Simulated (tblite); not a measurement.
Dissociation calculation of AlH$_{2}$SCl$_{3}$

AlH$_{2}$SCl$_{3}$, SMILES [SH2+][Al-]([Cl])([Cl])[Cl], computed with GFN2-xTB, U-SCC (tblite 0.8.0).

The geometry comes from this level: PBE0-D4/def2-TZVP.

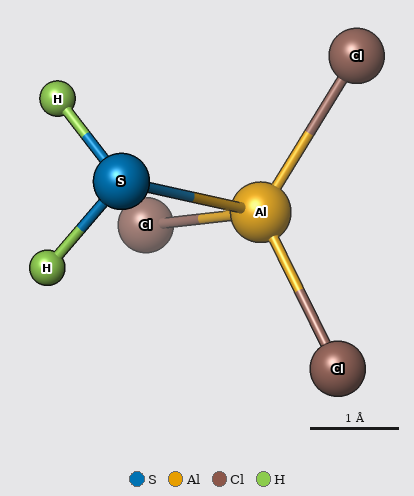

Figure 1. The input geometry (ball-and-stick view, seen at a tilt). Sticks mark near contacts. Bond lengths as drawn: Al–Cl 2.10 Å, Al–S 2.47 Å and H–S 1.35 Å.

**Results in brief**

| quantity | value |
| --- | --- |
| outcome | converged |
| total energy | −19.195584 hartree |
| basis functions | 47 |
| largest force | 1.149 eV/Å |
| HOMO | −11.50 eV |
| LUMO | −7.02 eV |
| dipole moment | 3.87 D |
| hardware | 1 thread of Intel Xeon @ 2.50GHz (Skylake/Cascade Lake), 189 GiB of memory available, shared host |
| wall time | 1 s |
| peak memory | 0.069 GiB |

**The input (xtb_job.py)**
```python
"""GFN2-xTB bond snapping energies"""
import json
import numpy as np
from tblite.interface import Calculator

symbols = ["S", "Al", "Cl", "Cl", "Cl", "H", "H"]
numbers = np.array([16, 13, 17, 17, 17, 1, 1])
positions = np.array([
    [-0.829200, 0.731200, 1.055700],
    [0.397400, -0.804400, -0.436300],
    [1.691900, -1.654600, 0.982100],
    [-1.228100, -1.946200, -1.118100],
    [1.248400, 0.547200, -1.807200],
    [-1.399400, 1.450400, 0.071400],
    [0.180200, 1.608400, 1.206700],
]) / 0.52917721

def run(atoms, charge, uhf):
    calc = Calculator("GFN2-xTB", numbers[atoms], positions[atoms], charge=charge, uhf=uhf)
    calc.set("verbosity", 0)
    calc.add("spin-polarization", 1.0)
    return calc.singlepoint()

wfn = run(list(range(len(numbers))), 0, 0)
a, b = [0, 1, 2, 4, 5, 6], [3]  # atoms on either side of the bond
channels = [[0, 1, 0, 1], [1, 0, -1, 0], [-1, 0, 1, 0]]  # charge and unpaired electrons of a, then of b
print(f"whole molecule: E = {wfn.get('energy'):.8f} Eh")
print("fragment a:", " ".join(symbols[i] for i in a), "  fragment b:", " ".join(symbols[i] for i in b))
de = []
for qa, na, qb, nb in channels:
    ea, eb = run(a, qa, na).get("energy"), run(b, qb, nb).get("energy")
    de.append(float(ea + eb - wfn.get("energy")))
    print(f"a({qa:+d}, {na}) + b({qb:+d}, {nb}): E(a) = {ea:.6f}, E(b) = {eb:.6f} Eh, snapping energy {de[-1] * 627.5095:.3f} kcal/mol")
out = {k: np.asarray(wfn.get(k)).tolist() for k in ("energy", "gradient", "charges", "dipole", "orbital-energies", "orbital-occupations")}
out.update(symbols=symbols, positions=(positions * 0.529177210903).tolist(), snap=de)
json.dump(out, open("results.json", "w"))
```

Run as:
```bash
python xtb_job.py
```

**Output**
```
whole molecule: E = -19.19558402 Eh
fragment a: S Al Cl Cl H H   fragment b: Cl
a(+0, 1) + b(+0, 1): E(a) = -14.515827, E(b) = -4.490550 Eh, snapping energy 118.729 kcal/mol
a(+1, 0) + b(-1, 0): E(a) = -14.092513, E(b) = -4.785134 Eh, snapping energy 199.509 kcal/mol
a(-1, 0) + b(+1, 0): E(a) = -14.680468, E(b) = -3.807409 Eh, snapping energy 444.093 kcal/mol
```

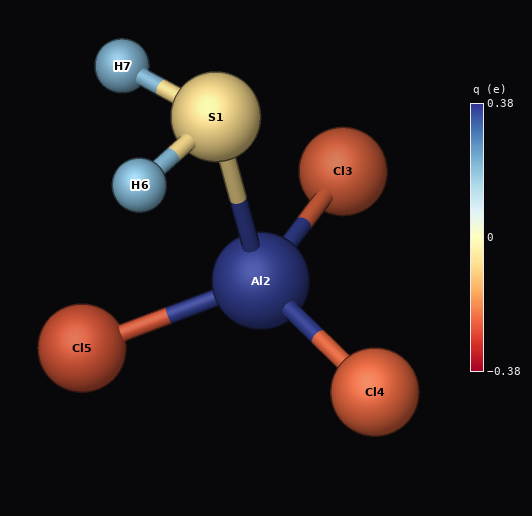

Figure 2. Mulliken charges, as the colour of each atom (ball-and-stick view, seen at a tilt; atoms are numbered from 1 in the order of the input). By element: S −0.08, Al +0.36, Cl −0.24 to −0.23 and H +0.20 e.
